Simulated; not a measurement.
# Puckered SnTe monolayer in a perpendicular field

Aim: how the puckered SnTe monolayer screens a field along its normal, and what the field does to its bands. A positive field points along +c.

Method: plane-wave DFT, PBE-D3(BJ), built-in PAW.

### Step 1. The structure

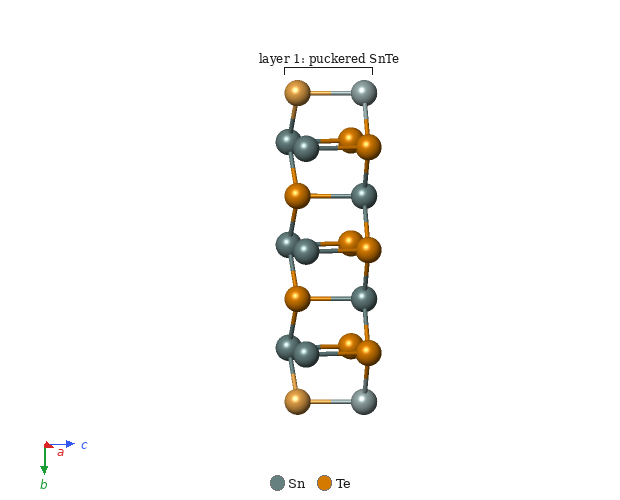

The cell as given, from the side, with the c axis across the page (tin teal, tellurium orange). 1×2×1 cells are drawn. Some periodic images of atoms are drawn too.

The cell holds 4 atoms: 2 Sn and 2 Te. Its edges and angles: a = 4.570 Å, b = 4.550 Å, c = 36.981 Å, α = 90.0°, β = 90.0°, γ = 90.0°. Vacuum lies along c.

### Step 2. Relaxing the slab

The starting cell is a guess, so the in-plane lattice and the atoms are relaxed first, with the slab cut off from its images along the normal.

The input, input.yaml:

```yaml
crystal:
  lattice:
    - [4.57, 0.0, 0.0]
    - [0.0, 4.55, 0.0]
    - [0.0, 0.0, 36.9807999994]
  atoms:
    - { symbol: Sn, position: [0.06, 0.0, 0.4596980055] }
    - { symbol: Te, position: [0.44, 0.5, 0.4624021114] }
    - { symbol: Te, position: [0.94, 0.0, 0.5375978886] }
    - { symbol: Sn, position: [0.56, 0.5, 0.5403019945] }
  periodic: [true, true, false]
kpoints:
  mp_grid: { grid: [8, 8, 1] }
hamiltonian:
  xc: pbe
  dispersion: d3bj
scf:
  occupations: { method: fermi_dirac, width: 0.05 }
  convergence: { dr2_threshold: 1.0e-09 }
relax:
  f_tol: 0.004
  max_steps: 90
  cell: {}
output:
  write_potential: true
  write_density: true
  volumetric_format: npy
```

Run with:

```sh
dft run input.yaml --threads 2 --pin off --max-ram 3072MiB --backend cpu --events-out ev --progress --plain --runs-dir out
```

Numbers of over 12 decimals in the logs are rounded to 6 here.

The program printed:

```text
Warning: relax.cell: scf.convergence.dr2_threshold = 1e-9 eV is looser than the 2.37387077758e-10 eV advised for a relaxation that steers and ends on the stress (1e-10 eV for each atom of the cell: 4, times the square of relax.cell.stress_2d_tol = 0.05 N/m over 13.0 Å (the atoms' height at the walk's start and 5 Å past either face), 3.852e-2 GPa, over a crystal's default 0.05). What an SCF threshold leaves in a stress goes as its square root, and in the free energy as the threshold itself, and one threshold admits the most on a small cell: [figures from the program's tests cut] Set scf.convergence.dr2_threshold to 2.37387077758e-10 eV or tighter. [rest of the remark cut]
Engine: dft, x86_64-unknown-linux-gnu
Pseudopotentials: kind: paw
Pseudopotential: Sn, paw, valence charge 14, recommended cutoff 420 eV (normal), Sn.paw
Pseudopotential: Te, paw, valence charge 16, recommended cutoff 420 eV (normal), Te.paw
Functional definition: PBE
  parameter kappa = 0.804
  parameter beta = 0.066725
  exchange = pbe_x(kappa = kappa, mu = beta*pi^2/3)
  correlation = pbe_c(beta = beta)
Crystal: 4 atoms, lattice volume = 768.960 Å³
Basis set: ecut = 420 eV, 15035 PW (Γ), exchange–correlation on 64×64×500 points (8 copies of the dense FFT grid, shifted against one another)
Bands: 36, of which v1, the nominal top of the filled ones, is band 30 counted from 1 (29 counted from 0)
Symmetry: 4 space group operations
Space group: Pmn21 (ITA 31), of the structure as read, at distance tolerance 9.2e-5 Å
k-points: 25 of 64 (time reversal used)
Non-local potential: Sn, projectors of the file, l = 0: 2, l = 1: 2, l = 2: 2, l = 3: 2
Non-local potential: Te, projectors of the file, l = 0: 2, l = 1: 2, l = 2: 2, l = 3: 2
PAW form: soft (Blöchl's): semilocal exchange-correlation on the pseudo side does not see the compensation charge
PAW one-centre angular grid: Sn, 590 points (default); XC on 64 Gauss nodes
PAW one-centre angular grid: Te, 590 points (default); XC on 64 Gauss nodes
Initial density: superposition of atomic densities (neutral atoms: chi_scale 0, normalization atom), corrected by the library's trained network
Initial wavefunctions: pseudopotential atomic-orbital guess
Functional: x = pbe(κ = 0.804, μ = 0.219515), c = pbe(β = 0.066725)
SCF iter   1: F=—  HF=-26009.974363 eV  |F-HF|=—  |Δ(HF+E_count)|=         —  Δρ=7.43e-4  dr2=7.40e-3  ethr=1.77e-3  ⟨swp⟩=15.1  Hψ=5853  notcnv=0
preconditioner: auto → Resta (q_TF=auto, 1.783 Å⁻¹)  ε∞=1.6  [insulator: Δε(μ)=1.132 eV  Ē_g=7.770 eV  σ=0.050 eV  W_gap=1.00  n_scr=72 (ndim 8)  ℏωp=6.0 eV  f_vac=0.796  D(μ)=0.00/eV (n_scr^D=0)  ε∞_Penn≈1.6  vacuum switching on, ρ_ref=4.4e-3 e/Å³]
SCF iter   2: F=—  HF=-26009.973812 eV  |F-HF|=—  |Δ(HF+E_count)|=   5.51e-4  Δρ=3.71e-4  dr2=1.55e-3  ethr=1.23e-5  ⟨swp⟩=3.4  Hψ=2307  notcnv=0  defer=23
SCF iter   3: F=—  HF=-26009.973904 eV  |F-HF|=—  |Δ(HF+E_count)|=   9.17e-5  Δρ=1.55e-4  dr2=2.51e-4  ethr=2.59e-6  ⟨swp⟩=3.8  Hψ=2027  notcnv=0  defer=23
SCF iter   4: F=—  HF=-26009.974102 eV  |F-HF|=—  |Δ(HF+E_count)|=   1.98e-4  Δρ=5.70e-5  dr2=5.44e-5  ethr=4.18e-7  ⟨swp⟩=3.6  Hψ=2123  notcnv=0  defer=23
SCF iter   5: F=—  HF=-26009.974099 eV  |F-HF|=—  |Δ(HF+E_count)|=   2.69e-6  Δρ=2.37e-5  dr2=8.25e-6  ethr=9.06e-8  ⟨swp⟩=3.4  Hψ=1822  notcnv=0  defer=23
SCF iter   6: F=—  HF=-26009.974100 eV  |F-HF|=—  |Δ(HF+E_count)|=   1.53e-6  Δρ=4.72e-6  dr2=1.77e-7  ethr=1.38e-8  ⟨swp⟩=3.8  Hψ=1940  notcnv=0  defer=23
SCF iter   7: F=—  HF=-26009.974107 eV  |F-HF|=—  |Δ(HF+E_count)|=   6.48e-6  Δρ=1.39e-6  dr2=2.00e-8  ethr=2.96e-10  ⟨swp⟩=3.0  Hψ=1894  notcnv=0  defer=23
SCF iter   8: F=—  HF=-26009.974107 eV  |F-HF|=—  |Δ(HF+E_count)|=   2.28e-8  Δρ=4.43e-7  dr2=1.94e-9  ethr=3.34e-11  ⟨swp⟩=3.1  Hψ=1805  notcnv=0  defer=23
SCF iter   9: F=-26009.974107 eV  HF=-26009.974107 eV  |F-HF|=9.09e-11  |Δ(HF+E_count)|=   1.42e-9  Δρ=1.11e-7  dr2=1.20e-10  ethr=1.67e-12  ⟨swp⟩=11.8  Hψ=6425  notcnv=0
SCF 1 converged in 9 iterations: F = -26009.974107 eV  dr2 = 1.20e-10
  greatest PAW one-centre occupation: 0.998 electrons in one spin orbital (limit 2), on the Te atom at site 1 (counted from 0), in its partial waves of l = 2
relax step   1: F+E_penalty+E_count = -26009.97410690 eV  Δ(F+E_penalty+E_count) = +0.000e0 eV  max|allowed force component| = 9.643e-1 eV/Å  Δτ_max = 0.0000 Å  P = +2.809 N/m  Ω = 768.960 Å³  fix = [c, alpha, beta]  reactions: c +0.000 N/m  (9 SCF iters, accepted)
Crystal: 4 atoms, lattice volume = 780.748 Å³
Basis set: ecut = 420 eV, 15271 PW (Γ), exchange–correlation on 64×64×500 points (8 copies of the dense FFT grid, shifted against one another)
Initial density: handed on by an earlier stage of this run
Initial wavefunctions: those handed on with the density
iter 1 solved again at ethr=2.36e-4 eV; its pass at ethr=3.10e-3 eV (dr2=1.42e-1 eV) is discarded
SCF iter   1: F=—  HF=-26010.258301 eV  |F-HF|=—  |Δ(HF+E_count)|=         —  Δρ=3.30e-3  dr2=1.44e-1  ethr=2.36e-4  ⟨swp⟩=3.1  Hψ=5990  notcnv=0
preconditioner: auto → Resta (q_TF=auto, 1.779 Å⁻¹)  ε∞=1.6  [insulator: Δε(μ)=1.088 eV  Ē_g=7.427 eV  σ=0.050 eV  W_gap=1.00  n_scr=72 (ndim 8)  ℏωp=5.9 eV  f_vac=0.794  D(μ)=0.00/eV (n_scr^D=0)  ε∞_Penn≈1.6  vacuum switching on, ρ_ref=4.0e-3 e/Å³]
SCF iter   2: F=—  HF=-26010.227639 eV  |F-HF|=—  |Δ(HF+E_count)|=   3.07e-2  Δρ=1.51e-3  dr2=1.62e-2  ethr=2.36e-4  ⟨swp⟩=4.5  Hψ=1792  notcnv=0
SCF iter   3: F=—  HF=-26010.227058 eV  |F-HF|=—  |Δ(HF+E_count)|=   5.80e-4  Δρ=6.49e-4  dr2=3.47e-3  ethr=2.70e-5  ⟨swp⟩=3.2  Hψ=1855  notcnv=0
SCF iter   4: F=—  HF=-26010.227516 eV  |F-HF|=—  |Δ(HF+E_count)|=   4.57e-4  Δρ=1.42e-4  dr2=3.27e-4  ethr=5.79e-6  ⟨swp⟩=3.4  Hψ=1527  notcnv=0
SCF iter   5: F=—  HF=-26010.227508 eV  |F-HF|=—  |Δ(HF+E_count)|=   7.25e-6  Δρ=5.16e-5  dr2=4.16e-5  ethr=5.45e-7  ⟨swp⟩=3.4  Hψ=1847  notcnv=0
SCF iter   6: F=—  HF=-26010.227482 eV  |F-HF|=—  |Δ(HF+E_count)|=   2.60e-5  Δρ=1.46e-5  dr2=1.42e-6  ethr=6.93e-8  ⟨swp⟩=3.2  Hψ=1594  notcnv=0
SCF iter   7: F=—  HF=-26010.227492 eV  |F-HF|=—  |Δ(HF+E_count)|=   9.07e-6  Δρ=4.05e-6  dr2=1.33e-7  ethr=2.36e-9  ⟨swp⟩=3.2  Hψ=1809  notcnv=0
SCF iter   8: F=—  HF=-26010.227492 eV  |F-HF|=—  |Δ(HF+E_count)|=   1.45e-7  Δρ=7.72e-7  dr2=4.38e-9  ethr=2.21e-10  ⟨swp⟩=3.0  Hψ=1685  notcnv=0
SCF iter   9: F=-26010.227492 eV  HF=-26010.227492 eV  |F-HF|=5.68e-10  |Δ(HF+E_count)|=   1.12e-8  Δρ=2.16e-7  dr2=3.57e-10  ethr=1.67e-12  ⟨swp⟩=12.7  Hψ=6575  notcnv=0
SCF 2 converged in 9 iterations: F = -26010.227492 eV  dr2 = 3.57e-10
[...]
SCF iter   4: F=—  HF=-26010.280507 eV  |F-HF|=—  |Δ(HF+E_count)|=   1.53e-4  Δρ=7.14e-5  dr2=1.31e-4  ethr=1.60e-6  ⟨swp⟩=3.6  Hψ=1807  notcnv=0
SCF iter   5: F=—  HF=-26010.280483 eV  |F-HF|=—  |Δ(HF+E_count)|=   2.42e-5  Δρ=2.00e-5  dr2=3.74e-6  ethr=2.19e-7  ⟨swp⟩=3.7  Hψ=1900  notcnv=0
SCF iter   6: F=—  HF=-26010.280511 eV  |F-HF|=—  |Δ(HF+E_count)|=   2.79e-5  Δρ=6.48e-6  dr2=2.36e-7  ethr=6.24e-9  ⟨swp⟩=2.9  Hψ=1696  notcnv=0
SCF iter   7: F=—  HF=-26010.280511 eV  |F-HF|=—  |Δ(HF+E_count)|=   3.06e-7  Δρ=1.31e-6  dr2=1.15e-8  ethr=3.93e-10  ⟨swp⟩=2.9  Hψ=1783  notcnv=0
SCF iter   8: F=-26010.280511 eV  HF=-26010.280511 eV  |F-HF|=7.13e-10  |Δ(HF+E_count)|=   1.14e-8  Δρ=2.43e-7  dr2=3.33e-10  ethr=1.67e-12  ⟨swp⟩=10.4  Hψ=7371  notcnv=0
SCF 3 converged in 8 iterations: F = -26010.280511 eV  dr2 = 3.33e-10
relax step   3: F+E_penalty+E_count = -26010.28051085 eV  Δ(F+E_penalty+E_count) = -5.302e-2 eV  max|allowed force component| = 4.780e-2 eV/Å  Δτ_max = 0.1697 Å  P = +0.076 N/m  Ω = 784.048 Å³  energy of the carried Pulay correction = -4.565e-4 eV  fix = [c, alpha, beta]  reactions: c +0.000 N/m  (8 SCF iters, accepted)
[...]
relax step   4: F+E_penalty+E_count = -26010.28171392 eV  Δ(F+E_penalty+E_count) = -1.203e-3 eV  max|allowed force component| = 2.280e-2 eV/Å  Δτ_max = 0.0105 Å  P = -0.004 N/m  Ω = 785.002 Å³  energy of the carried Pulay correction = -4.850e-4 eV  fix = [c, alpha, beta]  reactions: c +0.000 N/m  (7 SCF iters, accepted)
[...]
relax step   5: F+E_penalty+E_count = -26010.28232769 eV  Δ(F+E_penalty+E_count) = -6.138e-4 eV  max|allowed force component| = 1.345e-2 eV/Å  Δτ_max = 0.0209 Å  P = +0.018 N/m  Ω = 785.922 Å³  energy of the carried Pulay correction = -5.125e-4 eV  fix = [c, alpha, beta]  reactions: c +0.000 N/m  (8 SCF iters, accepted)
[...]
relax step   6: F+E_penalty+E_count = -26010.28248275 eV  Δ(F+E_penalty+E_count) = -1.551e-4 eV  max|allowed force component| = 1.419e-3 eV/Å  Δτ_max = 0.0063 Å  P = -0.004 N/m  Ω = 786.062 Å³  energy of the carried Pulay correction = -5.167e-4 eV  fix = [c, alpha, beta]  reactions: c -0.000 N/m  (7 SCF iters, accepted)
Initial wavefunctions: pseudopotential atomic-orbital guess (no wavefunctions were taken with the density)
iter 1 solved again at ethr=1.64e-6 eV; its pass at ethr=3.10e-3 eV (dr2=9.85e-4 eV) is discarded
SCF iter   1: F=—  HF=-26010.279860 eV  |F-HF|=—  |Δ(HF+E_count)|=         —  Δρ=6.64e-5  dr2=8.28e-7  ethr=1.64e-6  ⟨swp⟩=5.8  Hψ=8701  notcnv=0  defer=1
eigensolver tolerance schedule: the retry pair's looser diagonalisation over-reported the residual by 1187.52 of it (diagonalisation noise at 1.69 of the residual, at the tolerance the schedule requests for it); recorded, not acted on — ethr = c·dr2/N_el stays at c = 1.0e-1
preconditioner: auto → Resta (q_TF=auto, 1.777 Å⁻¹)  ε∞=1.6  [insulator: Δε(μ)=0.961 eV  Ē_g=7.445 eV  σ=0.050 eV  W_gap=1.00  n_scr=72 (ndim 8)  ℏωp=5.9 eV  f_vac=0.797  D(μ)=0.00/eV (n_scr^D=0)  ε∞_Penn≈1.6  vacuum switching on, ρ_ref=4.0e-3 e/Å³]
SCF iter   2: F=—  HF=-26010.281862 eV  |F-HF|=—  |Δ(HF+E_count)|=   2.00e-3  Δρ=3.32e-5  dr2=2.09e-7  ethr=1.38e-9  ⟨swp⟩=4.1  Hψ=2050  notcnv=0
SCF iter   3: F=—  HF=-26010.282913 eV  |F-HF|=—  |Δ(HF+E_count)|=   1.05e-3  Δρ=3.28e-6  dr2=2.21e-8  ethr=3.48e-10  ⟨swp⟩=4.0  Hψ=1489  notcnv=0
SCF iter   4: F=—  HF=-26010.282945 eV  |F-HF|=—  |Δ(HF+E_count)|=   3.20e-5  Δρ=7.03e-7  dr2=1.91e-9  ethr=3.68e-11  ⟨swp⟩=4.2  Hψ=2203  notcnv=0
iter 5 met the thresholds in force, and the SCF goes on: an eigenvalue changes by 2.55 meV, over its tolerance of 1.11 meV (output.eigenvalues, Limitations)
SCF iter   5: F=-26010.282949 eV  HF=-26010.282948 eV  |F-HF|=3.84e-7  |Δ(HF+E_count)|=   2.96e-6  Δρ=1.82e-7  dr2=4.34e-10  ethr=1.67e-12  ⟨swp⟩=19.1  Hψ=7282  notcnv=0
SCF iter   6: F=-26010.282949 eV  HF=-26010.282949 eV  |F-HF|=3.73e-8  |Δ(HF+E_count)|=   3.47e-7  Δρ=4.39e-8  dr2=2.37e-11  ethr=1.00e-12  ⟨swp⟩=8.2  Hψ=5237  notcnv=0
SCF 7 converged in 6 iterations: F = -26010.282949 eV  dr2 = 2.37e-11
  greatest PAW one-centre occupation: 0.998 electrons in one spin orbital (limit 2), on the Te atom at site 2 (counted from 0), in its partial waves of l = 2
relax step   7: F+E_penalty+E_count = -26010.28294871 eV  Δ(F+E_penalty+E_count) = -4.660e-4 eV  max|allowed force component| = 1.455e-3 eV/Å  Δτ_max = 0.0000 Å  P = -0.007 N/m  Ω = 786.062 Å³  fix = [c, alpha, beta]  reactions: c -0.000 N/m  stress off target by 1.43e-2 N/m on what of the cell is left free  SCF on the basis re-selected at this cell (its energy is not comparable with the rows above)  (6 SCF iters)
basis re-selected at this cell: Δ(F+E_penalty+E_count) = -4.660e-4 eV, ΔP = -0.002 N/m vs the last step (what re-selecting the basis moved, of the pressure what is left beyond the Pulay correction that the steps carried, after the strain that the cell walked since its last selection, with what the two solves' SCF thresholds leave and, on support functions, any second-order correction that the steps lacked; it is no m [...]
SCF converged after 6 iterations
an eigenvalue changed by more than its tolerance at an iteration that met the thresholds in force, so the SCF went on 1 time: the last check found none over its tolerance
Free energy (F): -26010.282949 eV
Harris-Foulkes:  -26010.282949 eV  (|F-HF|=3.73e-8)
Internal energy: -26010.282942 eV  (E = F + TS)
E sigma→0 (E₀):  -26010.282945 eV
Entropy (-TS):   -0.000007 eV (-0.002 meV/atom)
Fermi energy:    -3.800592 eV
--- Per-component energies (eV) ---
  E_band       = -1508.768707
  E_kinetic    = 729.506233
  E_local      = -118947.981089  (includes V_loc(G=0)·N_el)
  E_nonlocal   = -686.077744
  E_hartree    = 59627.938430
  E_xc         = -1013.441295
  E_vxc        = -399.060938  (∫ρ·V_xc dr)
  E_paw        = -17591.428869  (= ΣΔE_a)
  E_vpaw       = -1461.031887  (= ΣTr[D̂ρ^β])
  E_aug_tail   = -0.000371  (compensation charges beyond the density's cutoff)
  E_ewald      = 51872.251432
  E_disp       = -1.049668  (pairwise vdW)
  E_smearing   = -0.000007  (= −TS)
  E_closure    = -0.000000  (closes the sum)
  Σ components = -26010.282949   (vs F -26010.282949, Δ=0.00e0)
--- Forces (eV/Å), atoms counted from 1 ---
  atom   1  Sn     0.00145542     0.00000000     0.00007926
  atom   2  Te    -0.00145544     0.00000000    -0.00038809
  atom   3  Te    -0.00145544     0.00000000     0.00038809
  atom   4  Sn     0.00145542     0.00000000    -0.00007926
  max |Σ_I F_I| component: 2.52e-8 eV/Å
--- 2D stress c σ (N/m, compression-positive) ---
       -0.014266      -0.000000      -0.000000
       -0.000000       0.000804      -0.000000
       -0.000000      -0.000000      -0.000000
  P = ½ c Tr σ = -0.0067 N/m
--- Band table (eV; the first three rows and the last of 25) ---
  k-point 0: bands = [... 26 lower, -7.0473, -5.9623, -5.9383, -5.0996, -2.8575, -1.5312, -0.9978, -0.7079, ... 2 higher]
  k-point 1: bands = [... 26 lower, -6.8534, -5.9434, -5.5882, -5.1387, -2.8775, -1.4478, -1.2688, -1.2281, ... 2 higher]
  k-point 2: bands = [... 26 lower, -6.4654, -5.7420, -5.2822, -5.0000, -2.8427, -2.4419, -2.2184, -1.4447, ... 2 higher]
  k-point 24: bands = [... 26 lower, -7.4391, -7.4391, -5.9931, -5.9931, -1.5766, -1.5766, -0.4055, -0.4055, ... 2 higher]
  the weakly bound empty levels are not read free of the cell's end (no_gap_told)
--- Relaxed structure (6 steps of the walk, 6 accepted, 1 SCFs on fresh bases) ---
  F+E_penalty+E_count = -26010.28294871 eV   max|allowed force component| = 1.455e-3 eV/Å   (the final SCF, on the basis selected at the relaxed cell)
  cell:  # Å, volume = 786.0622 Å³
    - [4.672972, 0, 0]
    - [0, 4.548701, 0]
    - [0, 0, 36.9807999994]
  atoms:
    - { symbol: Sn, position: [0.025621, 0, 0.463023] }
    - { symbol: Te, position: [0.474379, 0.500000, 0.458110] }
    - { symbol: Te, position: [0.974379, 0, 0.541890] }
    - { symbol: Sn, position: [0.525621, 0.500000, 0.536977] }
```

The job ended after 71 s (2 threads of AMD EPYC 9R45, shared host; peak memory 1.2 GiB; 2.3 min of CPU time).

Relaxation path:

| step | energy less that of the first step (eV) | largest force component (eV/Å) | volume (Å³) |
| --- | --- | --- | --- |
| 1 | 0.0000 | 0.9643 | 768.96 |
| 2 | -0.2534 | 0.3999 | 780.75 |
| 3 | -0.3064 | 0.0478 | 784.05 |
| 4 | -0.3076 | 0.0228 | 785.00 |
| 5 | -0.3082 | 0.0135 | 785.92 |
| 6 | -0.3084 | 0.0014 | 786.06 |
| 7* | -0.3088 | 0.0015 | 786.06 |

Relaxation steps marked * repeat the geometry before them on a plane-wave basis chosen anew for their cell, so energy and pressure can jump there.

The run keeps the 4 symmetry operations that it works with, so distortions that break them were not tested.

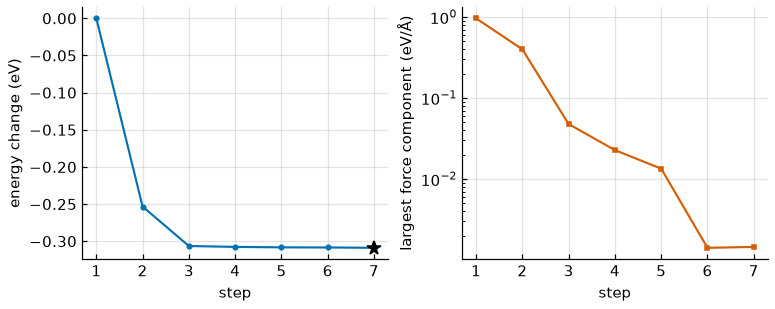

Energy and largest force along the relaxation. Stars mark steps on a basis chosen anew.

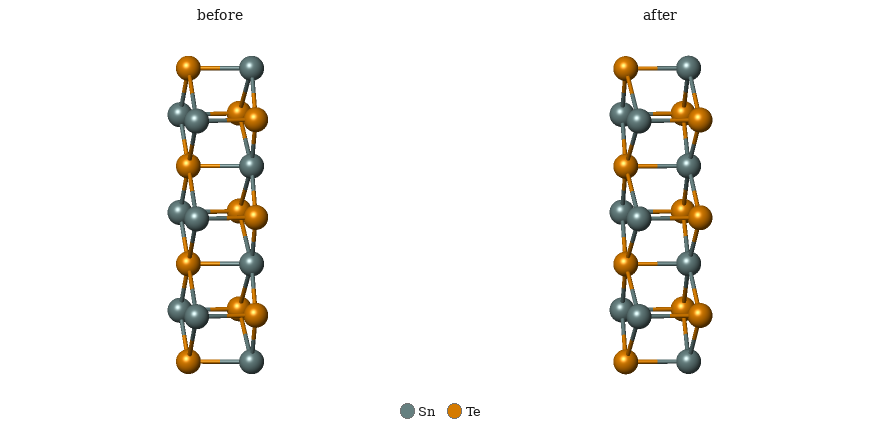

The structure before and after the relaxation, drawn at the same scale.

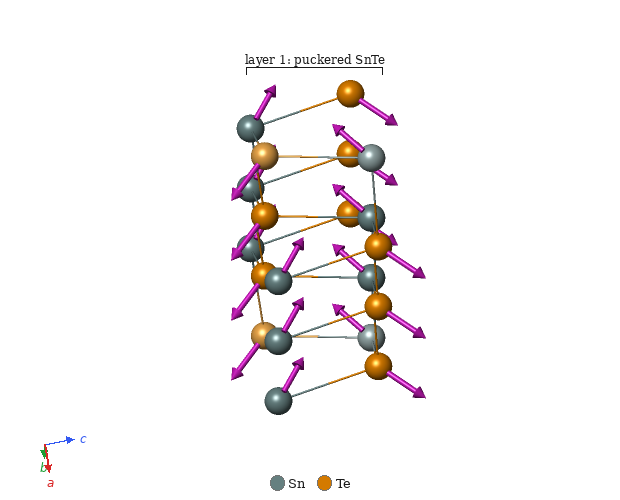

Displacements in the relaxation, exaggerated, measured against the changing cell; the longest in the cell stands for 0.23 Å. 1×2×1 cells are drawn. Some periodic images of atoms are drawn too.

| cell as run | before | after | change |
| --- | --- | --- | --- |
| a (Å) | 4.570 | 4.673 | +2.3 % |
| b (Å) | 4.550 | 4.549 | -0.0 % |

The atoms that moved most (Å, along periodic axes as changes of fractional coordinates times the final cell, across vacuum about the mean position):

| atom | dx | dy | dz | length |
| --- | --- | --- | --- | --- |
| Te2 | 0.161 | 0.000 | -0.159 | 0.226 |
| Te3 | 0.161 | 0.000 | 0.159 | 0.226 |
| Sn1 | -0.161 | 0.000 | 0.123 | 0.202 |
| Sn4 | -0.161 | 0.000 | -0.123 | 0.202 |

The relaxed structure:

```cif
data_structure
_symmetry_space_group_name_H-M 'P 1'
_symmetry_Int_Tables_number 1
_cell_length_a 4.6730
_cell_length_b 4.5487
_cell_length_c 36.9808
_cell_angle_alpha 90.000
_cell_angle_beta 90.000
_cell_angle_gamma 90.000
_cell_volume 786.06
loop_
_atom_site_label
_atom_site_type_symbol
_atom_site_fract_x
_atom_site_fract_y
_atom_site_fract_z
_atom_site_occupancy
Sn1 Sn 0.02562 0.00000 0.46302 1
Te2 Te 0.47438 0.50000 0.45811 1
Te3 Te 0.97438 0.00000 0.54189 1
Sn4 Sn 0.52562 0.50000 0.53698 1
```

The lattice constant a goes from 4.570 to 4.673 Å.

[end of part 1 of 2]

[Logs are printed without paths, hosts, clocks, repeated set-up lines and the standing remarks that a program may print on its own settings, such as how far it seeks lower states.]

[Hosts, paths, dates, database ids (printed as entryN), source tags and the programs' standing remarks are cut or masked in the printed files.]

[Maps of the electrostatic potential energy from the program leave out the sawtooth potential of an applied field or a dipole correction, so their vacuum need not be flat; planar profiles and work functions include it.]
